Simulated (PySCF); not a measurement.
C8H14F2 (SMILES FC1(F)CCCCCCC1)

```xyz
24

F    -1.7841    2.1573   -1.0175
C    -1.3335    1.2729   -0.0625
F    -2.1550    1.5016    1.0116
C    -1.5869   -0.1278   -0.6030
C    -1.3703   -1.2677    0.3885
C     0.0563   -1.4518    0.9136
C     1.1537   -1.3727   -0.1561
C     1.9325   -0.0549   -0.1722
C     1.1821    1.1975   -0.6319
C     0.0858    1.6801    0.3234
H    -0.9739   -0.2599   -1.4934
H    -2.6335   -0.1429   -0.9201
H    -1.6759   -2.1862   -0.1185
H    -2.0392   -1.1253    1.2397
H     0.2624   -0.7256    1.6991
H     0.0905   -2.4349    1.3884
H     0.7318   -1.5674   -1.1428
H     1.8819   -2.1645    0.0341
H     2.7875   -0.1839   -0.8412
H     2.3321    0.1259    0.8289
H     1.9227    1.9952   -0.7211
H     0.7663    1.0452   -1.6290
H     0.2786    1.3365    1.3388
H     0.0764    2.7730    0.3507
```

Geometry: GFN2-xTB.

Computed with PBE0/pcSseg-1, SCF density, gas phase, non-relativistic in PySCF 2.14.0.

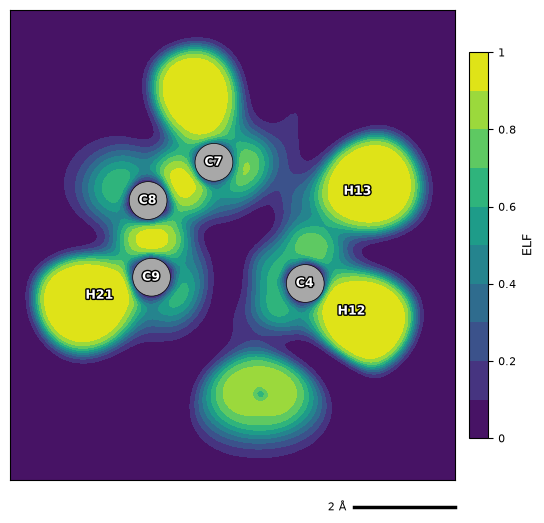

Figure 1. Electron localisation function on the plane of atoms C8, C9 and H21. Grey discs cover the atomic cores.

Interpret the plot.

Answer.
- Atoms in the plane: C and H.
- C–C (1.53 Å): the ELF peaks at about 0.95 between the atoms (a shared electron pair).
- C–H (1.09 Å): the ELF climbs to about 1 towards the hydrogen, as it does in any bond to H (a covalent bond by its length).
- The ELF also peaks beside F1, away from the bonds: lone-pair regions.

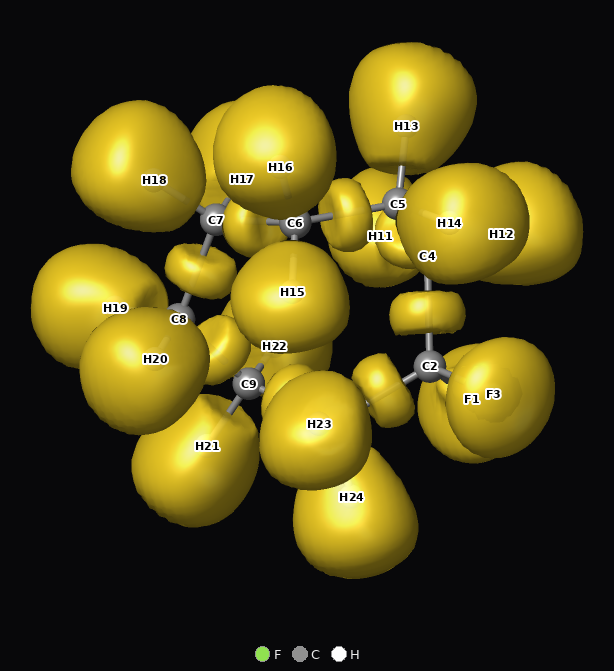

Figure 2. Isosurface of the ELF at 0.75 (yellow), seen at an oblique angle. Only the valence region is drawn (cores and ρ < 0.01 e/Å³ removed).

Identify the bonds, lone pairs and shells in this picture.

Answer. The ELF exceeds this value in eight regions between bonded C–C atoms (shared pairs), 14 regions around hydrogen nuclei and two regions on F in which the atom's valence shell and bonds are merged.


C–F (1.37 Å): the ELF peaks at about 0.85 between the atoms, as expected for a shared but strongly polarised pair. C–C (1.52 Å): the ELF peaks at about 0.95 between the atoms, as expected for a shared electron pair.

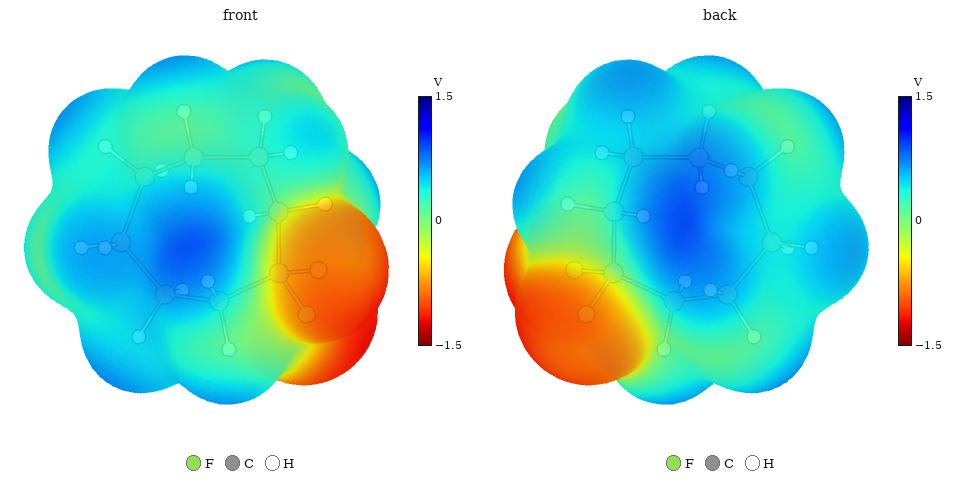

Figure 3. The molecular electrostatic potential painted on the density surface at 0.002 e/bohr³, seen from the front and from behind; the colour scale runs from red (negative) to blue (positive).

Describe the electrostatic potential map.

Answer. The most negative region (about −1.2 V, or −28 kcal/mol for a unit charge) lies over F1 and F3, the most positive (about +0.9 V, or +21 kcal/mol for a unit charge) over the H atoms.

What dipole moment does the calculation give?

Answer. Its dipole moment is 2.66 D.

Run time: the PBE0/pcSseg-1 NMR shielding run behind this (24 atoms in its input) took 1.9 min of wall time on one thread of Arm Neoverse N1, with a peak memory of 1 GiB. The host was shared with other jobs, which can slow a run.
